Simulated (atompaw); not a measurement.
**Pseudopotential generation, with input and output: Mn**

System: manganese (Mn, Z = 25), core [Ne], reference valence 3s2 3p6 3d5 4s1.5 4p0 (an ion of charge +0.5), valence charge 15.
Method: PAW (atompaw) potential, LDA (PW92), scalar-relativistic, made with atompaw 4.2.0.5.

**Input**
```
Mn 25
LDA-PW scalarrelativistic loggrid 1500 logderivrange -9 5 351
4 4 3 0 0 0
4 0 1.5
4 1 0
3 2 5
0 0 0
c
c
v
v
c
v
v
v
2
1.95 1.50 1.95 1.20
n
n
y
-0.05
n
custom rrkj gramschmidtortho besselshape
3 0 vpsmatchnc
1.45
1.65
1.15
1.50
1.95
1.95
```

The lines that ask for output files, and the closing END, are left off the end of the input.

Run as:
```bash
atompaw < Mn.input > Mn.log
```

**Log**
```
 Completed calculations for Mn (AE)

 Exchange-correlation type: LDA, Perdew-Wang correlation

 Radial integration grid is logarithmic
 r0 =   3.3078265E-04 h =   8.2695663E-03   n =      1500 rmax =   8.0000000E+01

 Scalar relativistic calculation

 AEatom converged in  30 iterations
   nz     =  25.00
   delta  =       5.834005124375E-17

 All Electron Orbital energies:
  n  l      occupancy      energy
  1  0      2.0000000E+00 -4.7175777E+02
  2  0      2.0000000E+00 -5.4837919E+01
  3  0      2.0000000E+00 -6.5685964E+00
  4  0      1.5000000E+00 -6.3279693E-01
  2  1      6.0000000E+00 -4.6574439E+01
  3  1      6.0000000E+00 -4.2965519E+00
  4  1      0.0000000E+00 -3.1523143E-01
  3  2      5.0000000E+00 -8.0365658E-01

 Total energy
   Total                    :    -2312.02885382110890

 ---
 Completed calculations for Mn (SC)

 Exchange-correlation type: LDA, Perdew-Wang correlation

 Radial integration grid is logarithmic
 r0 =   3.3078265E-04 h =   8.2695663E-03   n =      1500 rmax =   8.0000000E+01

 Scalar relativistic calculation

 SCatom converged in   2 iterations
   nz     =  25.00
   delta  =       7.698180796578E-17

 Valence Electron Orbital energies:
  n  l      occupancy      energy
   3  0      2.0000000E+00 -6.5685964E+00
   4  0      1.5000000E+00 -6.3279693E-01
   3  1      6.0000000E+00 -4.2965519E+00
   4  1      0.0000000E+00 -3.1523143E-01
   3  2      5.0000000E+00 -8.0365658E-01

 Total energy
   Total                    :    -2312.02885380976159
   Valence                  :     -281.20207991498137

 PAW parameters:
       lmax =            2
         rc =    1.9519445345143527
        irc =         1051
   rc_shape =    1.5104686975790844
    rc_vloc =    1.9519445345143527
    rc_core =    1.2081459633945648
   Vloc: VPS match (norm-conservation) with l= 3;e=   0.0000E+00
   Projector type: RRKJ pseudization + Gram-Schmidt ortho.
   Bessel compensation charge shape zeroed at   1.5105E+00

 Number of basis functions     6
 No.   n  nodes  l      Energy         Cp coeff         Occ
  1    3    2    0   -0.6568596E+01  0.1000000E+01  0.2000000E+01
  2    4    3    0   -0.6327969E+00 -0.2506458E+00  0.1500000E+01
  3    3    1    1   -0.4296552E+01  0.1000000E+01  0.6000000E+01
  4    4    2    1   -0.3152314E+00  0.2233383E+01  0.0000000E+00
  5    3    0    2   -0.8036566E+00  0.1000000E+01  0.5000000E+01
  6  999    1    2   -0.5000000E-01  0.4680186E+00  0.0000000E+00

 Eigenvalues of overlap operator (in the basis of projectors):
    1       -2.80644616E-01
    2       -2.31766902E-02
    3        1.59053814E-01
    4        2.69803976E+00
    5        1.86378062E+01
    6        7.74177781E+01

The overlap operator has at least one negative eigenvalue!
It might be not positive definite...
Program is stopping.
This probably means that your projectors are too similar
or that your PAW basis is incomplete.
Advice: try to change your input parameters (f.i. : reference energies).
```

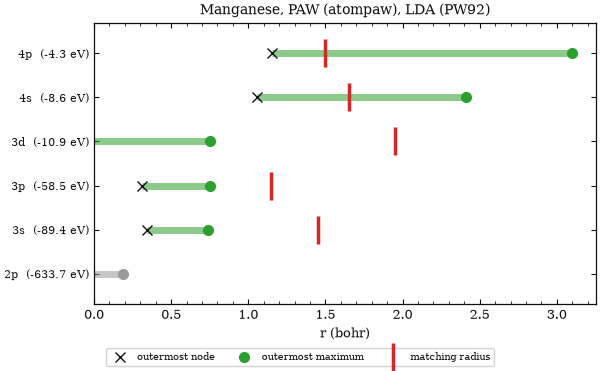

*Outer shells of the all-electron reference atom: each bar runs from the outermost node (or the nucleus) to the outermost maximum of u(r); the tick is the radius chosen for the pseudo-wave. Shells without a tick have no pseudo-wave of their own. Levels, nodes and maxima are from ld1.x, scalar-relativistic.*

- Radii against the shells: 3s: 1.45 bohr, outside the maximum; 3p: 1.15 bohr, outside the maximum; 3d: 1.95 bohr, outside the maximum; 4s: 1.65 bohr, between node and maximum; 4p: 1.50 bohr, between node and maximum.

**What the run reported**

| quantity | value |
| --- | --- |
| outcome | ended with an error |
| hardware | 1 CPU thread, shared host |
| wall time | 1.6 s |

**What went wrong**

The generator stopped with the message “atompaw: The overlap operator has at least one negative eigenvalue!”. In words: the overlap operator built from these waves and projectors is not positive definite.
